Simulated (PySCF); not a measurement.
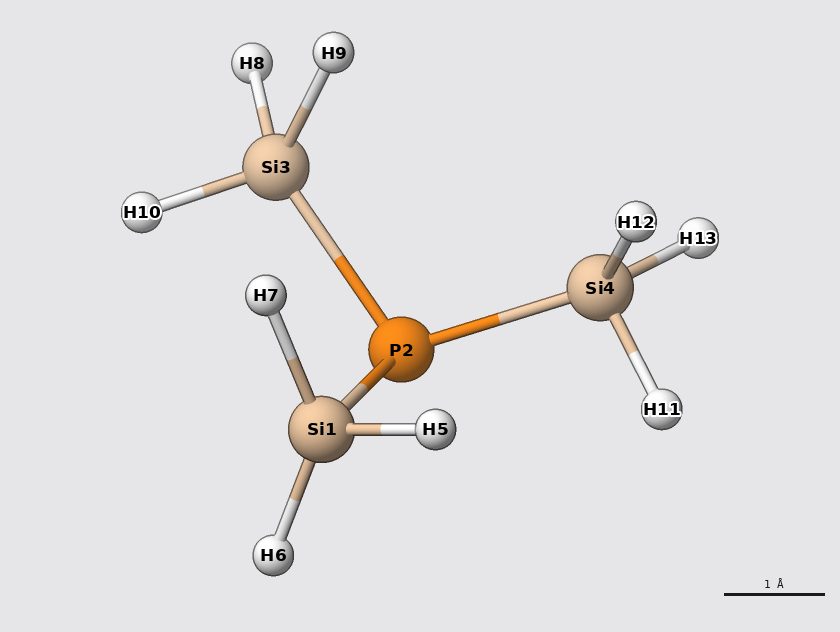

Numbered structure. Geometry: a frame of a GFN2-xTB molecular-dynamics simulation, not a minimum.

Which atoms are bonded, and how long are the bonds?

| bond | length (Å) | order |
| --- | --- | --- |
| Si1–P2 | 2.230 | single |
| Si1–H5 | 1.351 | single |
| Si1–H6 | 1.457 | single |
| Si1–H7 | 1.571 | single |
| P2–Si3 | 2.252 | single |
| P2–Si4 | 2.151 | single |
| Si3–H8 | 1.619 | single |
| Si3–H9 | 1.574 | single |
| Si3–H10 | 1.424 | single |
| Si4–H11 | 1.417 | single |
| Si4–H12 | 1.572 | single |
| Si4–H13 | 1.482 | single |

Timing: the PBE0/pcSseg-1 NMR shielding run behind this (13 atoms in its input) needed 31 s on one thread (processor not recorded).
